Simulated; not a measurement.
**BSi2H+ (doublet): inputs that go wrong**

2 inputs are run for BSi2H+ (doublet) as typed; the log has to tell whether the result can be used and what must change.

Method: the settings change from run to run; program: unnamed code, Gaussian basis.

15 further runs of the same task are left out: 7 that didn't finish, 8 set aside as unsound or not needed. Runs told in other sessions of the task aren't counted.

### 1 The system

The geometry is a PBE0/def2-TZVP stationary point (not a proven minimum) of the parent state, kept for this charge and spin.

4 atoms, charge 1, spin multiplicity 2.

Atoms are counted from 1 here; the program's logs count them from 0.

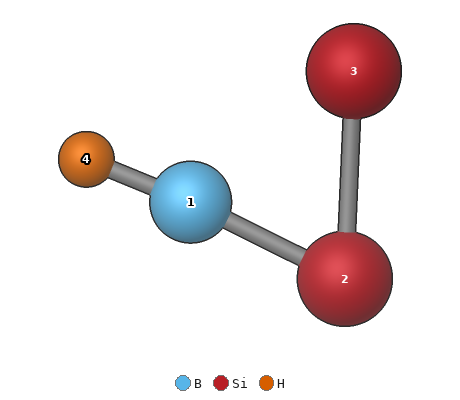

The structure; boron blue, silicon red, hydrogen orange; atoms are numbered from 1 in the order of the file.

### 2 Attempt 1

The input, in.yaml:

```yaml
crystal:
  periodic: [false, false, false]
  atoms:
    - {symbol: B, position_ang: [0.000000, 1.297772, 0.487019]}
    - {symbol: Si, position_ang: [0.000000, -0.443795, 0.988835]}
    - {symbol: Si, position_ang: [0.000000, -0.144007, -1.184960]}
    - {symbol: H, position_ang: [0.000000, 2.458969, 0.241204]}
basis:
  gaussian: {orbitals: cc-pVDZ}
total_charge: 1
magnetization: {spin_polarized: false, initial_magnetization: 1}
correlation: {method: caspt2, electrons: outside_noble_gas}
```

Command:

```
dft run in.yaml --threads 1 --pin off --events-out ev --progress --plain --max-ram 2393MiB
```

Log:

```text
Error: YAML parse error: error: line 12 column 23: unknown variant `caspt2`, expected one of mp2, rpa, ccsd, ccsd_t, bccd, bccd_t, ccsdt, ccsdt_q, ccsdt_q_b, ccsdtq, fci, sc_nevpt2, fic_nevpt4_sd, fic_mrcisd_q, fic_mrcisd_q_relaxed
  --> <input>:12:23
   |
10 | total_charge: 1
11 | magnetization: {spin_polarized: false, initial_magnetization: 1}
12 | correlation: {method: caspt2, electrons: outside_noble_gas}
   |                       ^ unknown variant `caspt2`, expected one of mp2, rpa, ccsd, ccsd_t, bccd, bccd_t, ccsdt, ccsdt_q, ccsdt_q_b, ccsdtq, fci, sc_nevpt2, fic_nevpt4_sd, fic_mrcisd_q, fic_mrcisd_q_relaxed
```

Run time: 0.03 s. Hardware: 1 thread of Arm Neoverse V1, shared host.

What is wrong: The run was refused. The method's name isn't one that the program knows. To mend it, name one from the list in the message.

### 3 Attempt 2

The input, in.yaml:

```yaml
crystal:
  periodic: [false, false, false]
  atoms:
    - {symbol: B, position_ang: [0.000000, 1.297772, 0.487019]}
    - {symbol: Si, position_ang: [0.000000, -0.443795, 0.988835]}
    - {symbol: Si, position_ang: [0.000000, -0.144007, -1.184960]}
    - {symbol: H, position_ang: [0.000000, 2.458969, 0.241204]}
basis:
  gaussian: {orbitals: 6-31G}
total_charge: 1
magnetization: {spin_polarized: false, initial_magnetization: 1}
correlation: {method: sc_nevpt2, electrons: valence, active_space: {window: {electrons: 3, orbitals: 3}, states: [{multiplicity: 2, weights: [1, 1]}], root: 5}}
```

Same command.

Log:

```text
Error: the active space averages no state 5, counted from zero
```

Run time: 0.03 s. Hardware: 1 thread of Arm Neoverse V1, shared host.

**Diagnosis.** The run was refused. The root asked for lies beyond the states averaged. Cure: average more states or name a lower root.

### 4 How the runs ended

| attempt | level | ended | cause | time |
| --- | --- | --- | --- | --- |
| 1 | 'caspt2'/cc-pVDZ | refused | the method's name isn't one that the program knows | 0.03 s |
| 2 | NEVPT2(3,3)/6-31G | refused | the root asked for lies beyond the states averaged | 0.03 s |

2 refused.
